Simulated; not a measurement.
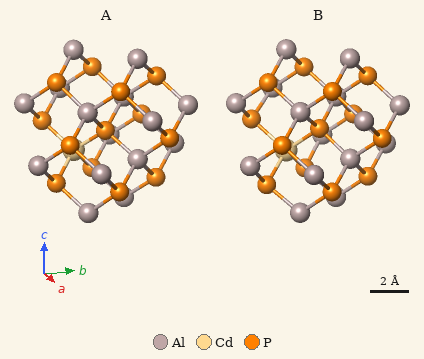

Two geometries of a defect cell of composition Al30Cd2P32, drawn at one scale. One is the start of a relaxation, the other its converged end. Style: ball-and-stick. Shown: the atoms within 5.0 Å of the atom that moves most (axes of the cell of the calculation (origin shifted)), slightly off an axis.

Method: DFT, PBEsol, PAW, plane waves. (plane-wave cutoff 420 eV; k-point mesh 1 × 1 × 1; mesh shifted by (0.25, 0.25, 0.25); no spin polarisation; atoms relaxed in a fixed cell; force threshold 0.03 eV/Å; at most 80 steps)

**Which one is relaxed?**

Structure B is the relaxed one. The largest move is that of a P atom, 0.19 Å along [2 2 3]. Largest moves by element: P 0.19 Å, Al 0.09 Å, Cd 0.04 Å. The lattice vectors keep their values. Near-neighbour distances that change, for instance: Cd–P 2.328 → 2.540 Å, Cd–P 2.307 → 2.474 Å, Cd–P 2.393 → 2.509 Å, Al–P 2.414 → 2.330 Å. Among the angles between lasting bonds that change: Al–P–Cd 111.9° → 107.1°, Al–P–Al 108.1° → 111.7°, P–Al–P 110.0° → 106.8°. After 4 geometry steps the energy has fallen by 1.285 eV per cell of the calculation. Largest force component: 1.5 eV/Å at the start, 0.025 eV/Å at the end. The run took 40 s on 7 threads of Arm Neoverse-V2, peak memory 2 GiB.
